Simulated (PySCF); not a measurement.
**C₃H₆B₂O: NMR shifts at several levels of theory**

Aim: compute the NMR shifts of C₃H₆B₂O (`BOBC#CC`) at several levels, and see how far they spread and what each costs.

The runs use PySCF 2.14.0, with density-fitted response routines of our own; the level of theory stands in each step. All values are computed, except where a source is named. Atoms count from 0, in the outputs and in this text.

## 1. The molecule as given

12 atoms, charge 0, multiplicity 1; geometry from: GFN2-xTB. The atoms were then displaced at random by about 0.01 Å, so the start is not that level's minimum.

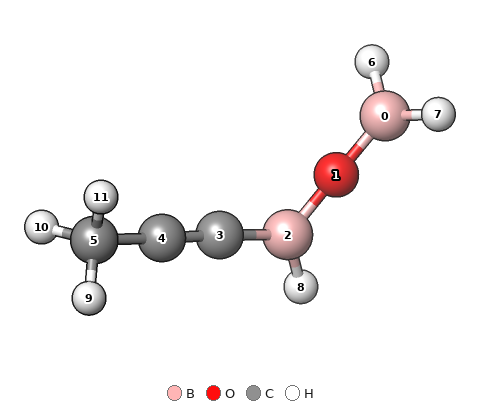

The starting geometry (boron pink, oxygen red, carbon grey, hydrogen white), atoms numbered.

## 2. Geometry optimisation at PBE0-D3(BJ)/def2-SVP

Job settings and geometry (Å):

```
{"job": {"xc": "PBE0", "basis": "def2-SVP", "d3": "d3bj", "grid": 1, "shake": 0.01, "kind": "geom"}, "charge": 0, "multiplicity": 1}
B      3.039040     0.506920     0.718860
O      2.072370     0.000280    -0.000510
B      1.096350    -0.523930    -0.715650
C     -0.309740    -0.323090    -0.317060
C     -1.503280    -0.183930    -0.019830
C     -2.895850    -0.001580     0.343220
H      3.415530     1.617830     0.461230
H      3.502850    -0.075920     1.603770
H      1.383650    -1.155130    -1.646820
H     -3.428600    -0.951380     0.234230
H     -3.357470     0.738850    -0.293800
H     -2.975160     0.322800     1.388060
```

Started as:

```bash
$ OMP_NUM_THREADS=1 python probes_run.py task.json out
```

This one command runs all jobs of the session in turn.

Standard output:

```text
step   0  E = -242.38998531  max force = 0.063115
step   1  E = -242.39502561  max force = 0.013713
step   2  E = -242.39556049  max force = 0.006854
step   3  E = -242.39605531  max force = 0.011944
step   4  E = -242.39625449  max force = 0.003259
step   5  E = -242.39635225  max force = 0.001324
step   6  E = -242.39636032  max force = 0.000323
optimisation converged
```

Wall time 29 s (1 thread of Arm Neoverse V2, shared host); peak memory 0.45 GiB.

The steps of the relaxation:

```
step  energy from step 0 (eV)  largest force component (eV/Å)
   0                   0.0000                          3.2455
   1                  -0.1372                          0.7052
   2                  -0.1517                          0.3524
   3                  -0.1652                          0.6142
   4                  -0.1706                          0.1676
   5                  -0.1733                          0.0681
   6                  -0.1735                          0.0166
```

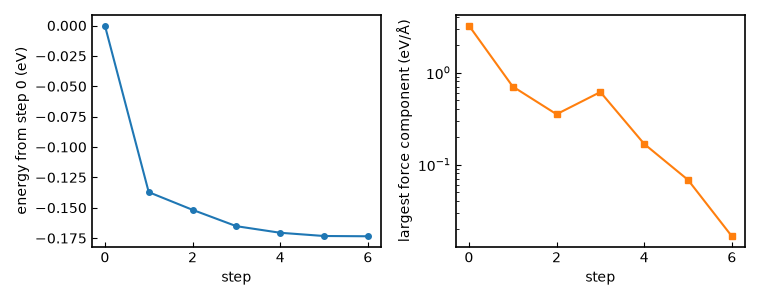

Energy and largest force along the relaxation.

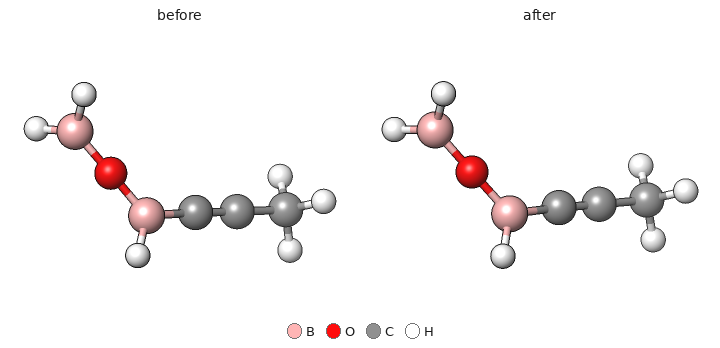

Before and after, at one scale.

Distances of close pairs at the start and the end, largest changes first:

| bond | before (Å) | after (Å) | change (Å) |
| --- | --- | --- | --- |
| B0–H7 | 1.157 | 1.211 | +0.054 |
| B2–H8 | 1.161 | 1.210 | +0.049 |
| B2–C3 | 1.475 | 1.523 | +0.048 |
| B0–O1 | 1.307 | 1.331 | +0.024 |
| O1–B2 | 1.319 | 1.342 | +0.023 |
| C5–H10 | 1.080 | 1.102 | +0.021 |
| C3–C4 | 1.238 | 1.220 | -0.018 |
| B0–H6 | 1.201 | 1.211 | +0.010 |

The end geometry stands in the next job.

| at the end point | value |
| --- | --- |
| point group (found at 0.08 Å tolerance) | C1 |
| rotational constants (GHz, main isotopes) | 14.805, 1.335, 1.248 |
| dipole moment (D) | 2.08 |

## 3. Nuclear shieldings: HF/pcSseg-2

Job settings and geometry (Å):

```
{"job": {"kind": "nmr", "xc": "HF", "basis": "pcSseg-2", "pop": false}, "charge": 0, "multiplicity": 1}
B      3.108940     0.469836     0.597054
O      2.095686    -0.047141    -0.094645
B      1.055899    -0.564348    -0.766958
C     -0.370571    -0.321493    -0.292220
C     -1.527260    -0.150445     0.057082
C     -2.899806     0.060066     0.473283
H      3.511163     1.574165     0.306272
H      3.593967    -0.185616     1.492289
H      1.293532    -1.222559    -1.753941
H     -3.487240    -0.866953     0.382956
H     -3.380268     0.822083    -0.160846
H     -2.955703     0.404845     1.517414
```

Level: GIAO HF/pcSseg-2 NMR shielding, non-relativistic, gas phase.

Standard output:

```text
final grid: 99480 points
cycle   1  E = -241.3405733318  dE =  1.017e+00  |g| = 5.890e-01  |ddm| = 3.065e+00
cycle   2  E = -241.4203208844  dE = -7.975e-02  |g| = 3.317e-01  |ddm| = 8.220e-01
cycle   3  E = -241.4410381986  dE = -2.072e-02  |g| = 8.649e-02  |ddm| = 3.391e-01
cycle   4  E = -241.4432994660  dE = -2.261e-03  |g| = 2.424e-02  |ddm| = 1.727e-01
cycle   5  E = -241.4434514987  dE = -1.520e-04  |g| = 6.876e-03  |ddm| = 4.153e-02
cycle   6  E = -241.4434709154  dE = -1.942e-05  |g| = 2.508e-03  |ddm| = 1.872e-02
cycle   7  E = -241.4434749576  dE = -4.042e-06  |g| = 1.076e-03  |ddm| = 8.802e-03
cycle   8  E = -241.4434764942  dE = -1.537e-06  |g| = 5.211e-04  |ddm| = 2.781e-03
cycle   9  E = -241.4434770739  dE = -5.797e-07  |g| = 1.930e-04  |ddm| = 1.677e-03
cycle  10  E = -241.4434771386  dE = -6.466e-08  |g| = 5.700e-05  |ddm| = 7.321e-04
cycle  11  E = -241.4434771423  dE = -3.740e-09  |g| = 1.443e-05  |ddm| = 2.157e-04
cycle  12  E = -241.4434771425  dE = -1.588e-10  |g| = 7.124e-06  |ddm| = 3.078e-05
converged SCF energy = -241.4434771425

GIAO shielding tensors (ppm)
atom      isotropic    diamagn.    paramagn.     s11        s22        s33       span
  0 B       72.179     191.736    -119.557     30.886     72.207    113.444     82.557
  1 O       73.185     419.899    -346.714    -50.741    118.559    151.739    202.480
  2 B       81.946     197.668    -115.722     49.174     81.756    114.908     65.734
  3 C      104.957     260.102    -155.145      6.976     21.386    286.509    279.533
  4 C       71.289     264.803    -193.514    -22.174      8.015    228.025    250.199
  5 C      186.950     243.689     -56.739    181.028    181.881    197.941     16.913
  6 H       26.716      28.998      -2.282     25.737     26.532     27.880      2.143
  7 H       26.724      28.679      -1.955     25.728     26.521     27.924      2.196
  8 H       27.083      27.409      -0.327     24.631     26.738     29.880      5.249
  9 H       29.655      28.629       1.026     24.856     27.757     36.352     11.496
 10 H       29.670      29.566       0.105     25.012     27.699     36.300     11.287
 11 H       29.747      30.911      -1.163     24.709     27.893     36.640     11.931
```

It took 24 s on 1 thread of Arm Neoverse V2, shared host; peak memory 1.1 GiB.

Shifts follow as δ = σ(reference) − σ, with reference shieldings (ppm) from runs at the same level and on the same kind of geometry: ¹H TMS 31.68, ¹³C TMS 191.5, ¹⁷O H2O 326.3, ¹¹B BF3·OEt2 114.5. The references are single molecules in the gas phase, so shifts against H2O, NH3, PH3, H3PO4 or CFCl3 are not on the usual liquid scales and can be off by tens of ppm. Atoms listed in one row are averaged.

```csv
atoms,environment,σ (ppm),δ (ppm)
C4,alkyne carbon,71.3,120.2
C3,alkyne carbon,105.0,86.5
C5,propargylic methyl carbon,187.0,4.5
"H6, H7",hydrogen on a boron bonded to O,26.72,4.96
H8,"hydrogen on a boron bonded to C, O",27.08,4.60
"H9, H10, H11",hydrogen on a propargylic methyl carbon,29.69,1.99
B0,"boron bonded to O, 2 H",72.2,42.3
B2,"boron bonded to C, O, H",81.9,32.6
O1,oxygen bonded to 2 B,73.2,253.1
```

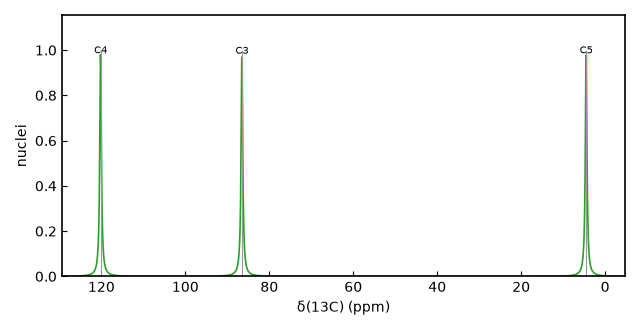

¹³C lines at the computed shifts, without couplings. Lines are broadened to a width of 0.46 ppm (Lorentzian).

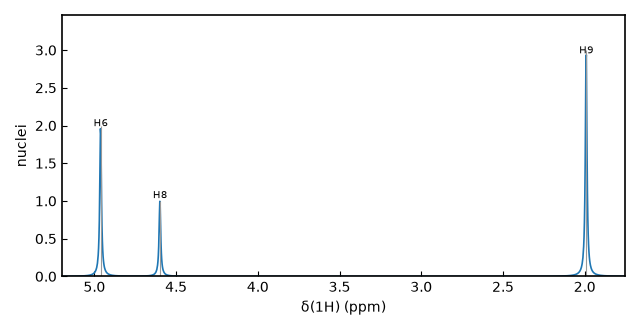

¹H lines at the computed shifts, without couplings. Lines are broadened to a width of 0.01 ppm (Lorentzian).

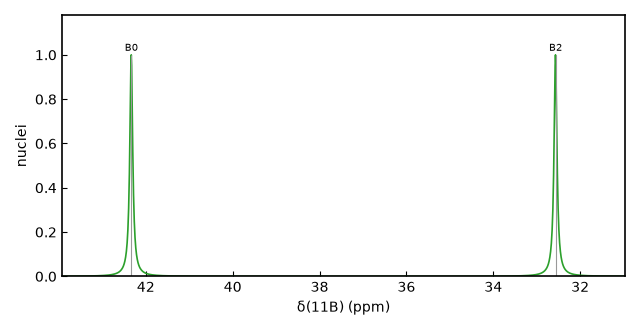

¹¹B lines at the computed shifts, without couplings. Lines are broadened to a width of 0.08 ppm (Lorentzian).

## 4. Shielding tensors: LDA/pcSseg-2

Same as in step 3 but for these lines:

```diff
@@ -1,2 +1,2 @@
-{"job": {"kind": "nmr", "xc": "HF", "basis": "pcSseg-2", "pop": false}, "charge": 0, "multiplicity": 1}
+{"job": {"kind": "nmr", "xc": "LDA", "basis": "pcSseg-2", "pop": false}, "charge": 0, "multiplicity": 1}
 B      3.108940     0.469836     0.597054
```

Method: GIAO LDA/pcSseg-2 NMR shielding, non-relativistic, gas phase.

Standard output:

```text
coarse grid: 10240 points
cycle   1  E = -240.6075286336  dE =  4.740e-01  |g| = 8.350e-01  |ddm| = 3.707e+00
cycle   2  E = -239.8750682542  dE =  7.325e-01  |g| = 2.002e+00  |ddm| = 2.333e+00
cycle   3  E = -240.6978278154  dE = -8.228e-01  |g| = 4.612e-01  |ddm| = 1.540e+00
cycle   4  E = -240.7429508018  dE = -4.512e-02  |g| = 1.881e-01  |ddm| = 6.071e-01
cycle   5  E = -240.7461863926  dE = -3.236e-03  |g| = 1.603e-01  |ddm| = 2.346e-01
cycle   6  E = -240.7524348604  dE = -6.248e-03  |g| = 2.005e-02  |ddm| = 1.425e-01
cycle   7  E = -240.7525372984  dE = -1.024e-04  |g| = 7.147e-03  |ddm| = 3.184e-02
cycle   8  E = -240.7525498587  dE = -1.256e-05  |g| = 1.786e-03  |ddm| = 7.007e-03
cycle   9  E = -240.7525506144  dE = -7.557e-07  |g| = 3.340e-04  |ddm| = 2.558e-03
final grid: 99480 points
cycle  10  E = -240.7543529489  dE = -1.141e-04  |g| = 5.059e-03  |ddm| = 8.672e-02
cycle  11  E = -240.7543399137  dE =  1.304e-05  |g| = 9.770e-03  |ddm| = 1.218e-02
cycle  12  E = -240.7543570856  dE = -1.717e-05  |g| = 2.082e-03  |ddm| = 6.219e-03
cycle  13  E = -240.7543578663  dE = -7.807e-07  |g| = 7.026e-04  |ddm| = 1.989e-03
cycle  14  E = -240.7543579143  dE = -4.799e-08  |g| = 5.659e-04  |ddm| = 7.861e-04
cycle  15  E = -240.7543579972  dE = -8.290e-08  |g| = 3.839e-05  |ddm| = 4.449e-04
cycle  16  E = -240.7543579975  dE = -3.437e-10  |g| = 8.940e-06  |ddm| = 5.574e-05
converged SCF energy = -240.7543579975

GIAO shielding tensors (ppm)
atom      isotropic    diamagn.    paramagn.     s11        s22        s33       span
  0 B       44.374     195.178    -150.803     -9.116     43.065     99.174    108.289
  1 O      -48.344     404.964    -453.308   -199.859      8.551     46.275    246.134
  2 B       60.471     198.655    -138.185     21.474     58.447    101.492     80.017
  3 C       80.995     262.227    -181.232     -8.600     -8.547    260.132    268.732
  4 C       55.660     262.980    -207.321    -34.307     -8.207    209.493    243.799
  5 C      175.913     244.113     -68.200    165.538    167.523    194.676     29.138
  6 H       24.992      28.991      -3.998     24.417     24.923     25.636      1.219
  7 H       24.999      28.809      -3.810     24.427     24.905     25.664      1.237
  8 H       25.509      28.387      -2.878     23.664     24.610     28.253      4.589
  9 H       28.672      28.717      -0.044     24.103     26.939     34.975     10.871
 10 H       28.685      28.989      -0.304     24.245     26.885     34.923     10.678
 11 H       28.750      29.491      -0.741     23.966     27.054     35.231     11.266
```

It took 36 s on 1 thread of Arm Neoverse V2, shared host; peak memory 1 GiB.

This run: δ C4 124.6, C3 99.3, C5 4.4, B0 46.6, H6 5.78, H8 5.26 ppm (means over like atoms).

## 5. NMR shieldings: PBE/pcSseg-2

Same as in step 4 but for these lines:

```diff
@@ -1,2 +1,2 @@
-{"job": {"kind": "nmr", "xc": "LDA", "basis": "pcSseg-2", "pop": false}, "charge": 0, "multiplicity": 1}
+{"job": {"kind": "nmr", "xc": "PBE", "basis": "pcSseg-2", "pop": false}, "charge": 0, "multiplicity": 1}
 B      3.108940     0.469836     0.597054
```

With the program's defaults for keys left out, this is: GIAO PBE/pcSseg-2 NMR shielding, non-relativistic, gas phase.

Standard output:

```text
coarse grid: 10240 points
cycle   1  E = -242.4870997335  dE =  4.888e-01  |g| = 8.192e-01  |ddm| = 2.503e+00
cycle   2  E = -241.8081319519  dE =  6.790e-01  |g| = 1.932e+00  |ddm| = 1.878e+00
cycle   3  E = -242.5757903924  dE = -7.677e-01  |g| = 4.397e-01  |ddm| = 1.366e+00
cycle   4  E = -242.6167615059  dE = -4.097e-02  |g| = 1.871e-01  |ddm| = 4.466e-01
cycle   5  E = -242.6205915105  dE = -3.830e-03  |g| = 1.502e-01  |ddm| = 2.205e-01
cycle   6  E = -242.6260817900  dE = -5.490e-03  |g| = 1.863e-02  |ddm| = 1.321e-01
cycle   7  E = -242.6261713841  dE = -8.959e-05  |g| = 6.618e-03  |ddm| = 2.703e-02
cycle   8  E = -242.6261820668  dE = -1.068e-05  |g| = 1.569e-03  |ddm| = 5.824e-03
cycle   9  E = -242.6261826548  dE = -5.880e-07  |g| = 2.900e-04  |ddm| = 1.746e-03
final grid: 99480 points
cycle  10  E = -242.6356629889  dE = -1.423e-04  |g| = 1.117e-02  |ddm| = 9.792e-02
cycle  11  E = -242.6355852155  dE =  7.777e-05  |g| = 2.244e-02  |ddm| = 2.728e-02
cycle  12  E = -242.6356848488  dE = -9.963e-05  |g| = 5.603e-03  |ddm| = 1.398e-02
cycle  13  E = -242.6356917073  dE = -6.859e-06  |g| = 1.833e-03  |ddm| = 5.578e-03
cycle  14  E = -242.6356924824  dE = -7.751e-07  |g| = 5.241e-04  |ddm| = 1.615e-03
cycle  15  E = -242.6356925449  dE = -6.253e-08  |g| = 1.124e-04  |ddm| = 4.166e-04
cycle  16  E = -242.6356925490  dE = -4.062e-09  |g| = 1.582e-05  |ddm| = 1.585e-04
cycle  17  E = -242.6356925490  dE = -6.594e-11  |g| = 6.541e-06  |ddm| = 2.819e-05
converged SCF energy = -242.6356925490

GIAO shielding tensors (ppm)
atom      isotropic    diamagn.    paramagn.     s11        s22        s33       span
  0 B       50.647     194.918    -144.272      4.167     47.823     99.950     95.783
  1 O      -29.301     401.835    -431.136   -168.447     22.604     57.940    226.387
  2 B       64.929     197.457    -132.529     30.094     62.425    102.267     72.173
  3 C       85.612     268.236    -182.624     -2.583     -1.107    260.525    263.108
  4 C       61.391     269.063    -207.672    -27.951     -2.509    214.633    242.585
  5 C      173.298     241.601     -68.303    163.516    165.012    191.365     27.849
  6 H       25.591      29.211      -3.620     25.145     25.456     26.171      1.026
  7 H       25.597      28.992      -3.396     25.143     25.437     26.210      1.066
  8 H       26.065      28.109      -2.044     24.182     25.295     28.717      4.535
  9 H       29.052      27.571       1.481     24.602     27.401     35.153     10.551
 10 H       29.064      28.213       0.851     24.746     27.353     35.093     10.348
 11 H       29.125      29.117       0.008     24.465     27.521     35.388     10.923
```

It took 46 s on 1 thread of Arm Neoverse V2, shared host; peak memory 0.93 GiB.

In short: δ C4 118.0, C3 93.8, C5 6.1, B0 42.1, H6 5.58, H8 5.11 ppm (means over like atoms).

## 6. NMR shieldings: BLYP/pcSseg-2

Same as in step 5 but for these lines:

```diff
@@ -1,2 +1,2 @@
-{"job": {"kind": "nmr", "xc": "PBE", "basis": "pcSseg-2", "pop": false}, "charge": 0, "multiplicity": 1}
+{"job": {"kind": "nmr", "xc": "BLYP", "basis": "pcSseg-2", "pop": false}, "charge": 0, "multiplicity": 1}
 B      3.108940     0.469836     0.597054
```

With the program's defaults for keys left out, this is: GIAO BLYP/pcSseg-2 NMR shielding, non-relativistic, gas phase.

Standard output:

```text
coarse grid: 10240 points
cycle   1  E = -242.7069580233  dE =  4.933e-01  |g| = 8.963e-01  |ddm| = 2.461e+00
cycle   2  E = -241.8535953677  dE =  8.534e-01  |g| = 2.144e+00  |ddm| = 2.006e+00
cycle   3  E = -242.8093866759  dE = -9.558e-01  |g| = 4.753e-01  |ddm| = 1.471e+00
cycle   4  E = -242.8560030341  dE = -4.662e-02  |g| = 2.102e-01  |ddm| = 4.960e-01
cycle   5  E = -242.8594723471  dE = -3.469e-03  |g| = 1.849e-01  |ddm| = 2.591e-01
cycle   6  E = -242.8678315524  dE = -8.359e-03  |g| = 2.180e-02  |ddm| = 1.602e-01
cycle   7  E = -242.8679542435  dE = -1.227e-04  |g| = 7.545e-03  |ddm| = 3.104e-02
cycle   8  E = -242.8679683247  dE = -1.408e-05  |g| = 1.733e-03  |ddm| = 6.915e-03
cycle   9  E = -242.8679690290  dE = -7.043e-07  |g| = 3.203e-04  |ddm| = 2.017e-03
final grid: 99480 points
cycle  10  E = -242.8833532987  dE = -1.334e-04  |g| = 6.428e-03  |ddm| = 8.647e-02
cycle  11  E = -242.8833417752  dE =  1.152e-05  |g| = 9.016e-03  |ddm| = 1.776e-02
cycle  12  E = -242.8833619173  dE = -2.014e-05  |g| = 2.810e-03  |ddm| = 9.384e-03
cycle  13  E = -242.8833637881  dE = -1.871e-06  |g| = 9.847e-04  |ddm| = 2.670e-03
cycle  14  E = -242.8833640189  dE = -2.307e-07  |g| = 2.569e-04  |ddm| = 8.784e-04
cycle  15  E = -242.8833640289  dE = -1.006e-08  |g| = 1.193e-04  |ddm| = 1.825e-04
cycle  16  E = -242.8833640315  dE = -2.618e-09  |g| = 2.281e-05  |ddm| = 8.983e-05
cycle  17  E = -242.8833640317  dE = -1.351e-10  |g| = 7.142e-06  |ddm| = 3.048e-05
converged SCF energy = -242.8833640317

GIAO shielding tensors (ppm)
atom      isotropic    diamagn.    paramagn.     s11        s22        s33       span
  0 B       49.786     192.472    -142.686      4.607     46.814     97.937     93.331
  1 O      -28.026     399.931    -427.956   -166.203     21.887     60.239    226.442
  2 B       63.538     194.620    -131.081     29.156     61.199    100.259     71.103
  3 C       82.886     266.423    -183.537     -6.605     -4.304    259.568    266.173
  4 C       58.727     267.377    -208.649    -32.506     -6.153    214.841    247.347
  5 C      169.105     236.268     -67.162    159.542    160.897    186.878     27.335
  6 H       25.911      29.297      -3.386     25.444     25.734     26.554      1.110
  7 H       25.917      29.118      -3.201     25.439     25.716     26.596      1.157
  8 H       26.363      28.532      -2.169     24.454     25.659     28.976      4.522
  9 H       29.206      28.158       1.048     24.854     27.655     35.109     10.255
 10 H       29.220      28.453       0.767     25.002     27.610     35.048     10.046
 11 H       29.278      28.999       0.279     24.712     27.775     35.346     10.634
```

Run time: 47 s. Hardware: 1 thread of Arm Neoverse V2, shared host; peak memory 0.93 GiB.

This run: δ C4 116.3, C3 92.1, C5 5.9, B0 41.3, H6 5.46, H8 5.01 ppm (means over like atoms).

## 7. Shielding tensors: BP86/pcSseg-2

Same as in step 6 but for these lines:

```diff
@@ -1,2 +1,2 @@
-{"job": {"kind": "nmr", "xc": "BLYP", "basis": "pcSseg-2", "pop": false}, "charge": 0, "multiplicity": 1}
+{"job": {"kind": "nmr", "xc": "BP86", "basis": "pcSseg-2", "pop": false}, "charge": 0, "multiplicity": 1}
 B      3.108940     0.469836     0.597054
```

Method: GIAO BP86/pcSseg-2 NMR shielding, non-relativistic, gas phase.

Standard output:

```text
coarse grid: 10240 points
cycle   1  E = -242.8021944290  dE =  4.919e-01  |g| = 8.307e-01  |ddm| = 2.440e+00
cycle   2  E = -242.1114493695  dE =  6.907e-01  |g| = 1.953e+00  |ddm| = 1.965e+00
cycle   3  E = -242.8927787049  dE = -7.813e-01  |g| = 4.374e-01  |ddm| = 1.378e+00
cycle   4  E = -242.9328687993  dE = -4.009e-02  |g| = 1.921e-01  |ddm| = 4.817e-01
cycle   5  E = -242.9373269681  dE = -4.458e-03  |g| = 1.493e-01  |ddm| = 2.271e-01
cycle   6  E = -242.9427671501  dE = -5.440e-03  |g| = 1.814e-02  |ddm| = 1.318e-01
cycle   7  E = -242.9428513276  dE = -8.418e-05  |g| = 6.597e-03  |ddm| = 2.693e-02
cycle   8  E = -242.9428618780  dE = -1.055e-05  |g| = 1.568e-03  |ddm| = 5.728e-03
cycle   9  E = -242.9428624012  dE = -5.232e-07  |g| = 2.750e-04  |ddm| = 1.782e-03
final grid: 99480 points
cycle  10  E = -242.9532661198  dE = -1.342e-04  |g| = 5.737e-03  |ddm| = 9.200e-02
cycle  11  E = -242.9532534885  dE =  1.263e-05  |g| = 9.852e-03  |ddm| = 1.361e-02
cycle  12  E = -242.9532725197  dE = -1.903e-05  |g| = 2.634e-03  |ddm| = 6.327e-03
cycle  13  E = -242.9532738503  dE = -1.331e-06  |g| = 8.946e-04  |ddm| = 2.435e-03
cycle  14  E = -242.9532739403  dE = -8.994e-08  |g| = 5.991e-04  |ddm| = 1.026e-03
cycle  15  E = -242.9532740549  dE = -1.146e-07  |g| = 9.553e-05  |ddm| = 4.282e-04
cycle  16  E = -242.9532740575  dE = -2.659e-09  |g| = 1.493e-05  |ddm| = 1.211e-04
cycle  17  E = -242.9532740576  dE = -6.310e-11  |g| = 4.948e-06  |ddm| = 2.207e-05
converged SCF energy = -242.9532740576

GIAO shielding tensors (ppm)
atom      isotropic    diamagn.    paramagn.     s11        s22        s33       span
  0 B       51.901     194.707    -142.806      6.392     49.137    100.175     93.783
  1 O      -24.588     401.766    -426.355   -161.193     26.524     60.905    222.098
  2 B       65.838     197.425    -131.587     31.570     63.575    102.369     70.799
  3 C       86.076     265.411    -179.336     -1.856     -0.508    260.591    262.447
  4 C       61.771     267.716    -205.945    -27.702     -2.320    215.335    243.037
  5 C      172.757     240.464     -67.706    163.122    164.580    190.570     27.448
  6 H       25.684      29.229      -3.545     25.241     25.547     26.265      1.024
  7 H       25.691      29.004      -3.314     25.238     25.529     26.305      1.068
  8 H       26.144      28.064      -1.921     24.242     25.395     28.794      4.552
  9 H       29.114      28.039       1.075     24.685     27.461     35.195     10.510
 10 H       29.126      28.506       0.620     24.830     27.412     35.135     10.305
 11 H       29.187      29.255      -0.069     24.549     27.582     35.429     10.880
```

It took 49 s on 1 thread of Arm Neoverse V2, shared host; peak memory 0.93 GiB.

This run: δ C4 117.4, C3 93.1, C5 6.4, B0 41.4, H6 5.55, H8 5.09 ppm (means over like atoms).

(Part 1 of 2 ends here.)
